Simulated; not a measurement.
# Electrostatic potential of 1T-NbTe₂ under Sb₂Se₃ quintuple layer

1T-NbTe₂ under Sb₂Se₃ quintuple layer between vacuum on both sides (PBE-D3(BJ), 12 × 12 k-points in the plane). The curve is the electrostatic potential energy of an electron, averaged over planes parallel to the surface; zero is the Fermi level.

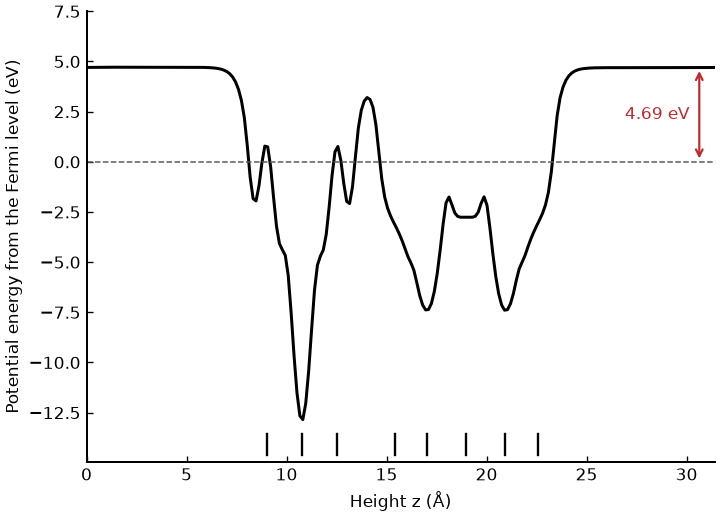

Away from the layers the potential is flat, and its height above the Fermi level is the work function: 4.69 eV on the upper face and 4.71 eV on the lower one. The ticks at the foot mark the eight atomic layers, 13.6 Å from the first to the last. Near the atoms the curve depends on how their cores are smoothed; only its flat parts count here. Both sheets share one cell in the plane, so at least one of them is strained.

Values given without a source come from calculations.

Measured cost: 35 s on 4 threads of Intel Xeon Platinum 8488C (Sapphire Rapids), shared host (SCF, bands and DOS, PBE-D3(BJ), NbSb2Te2Se3, 8 atoms, k-mesh 12×12×1, cutoff 420 eV).
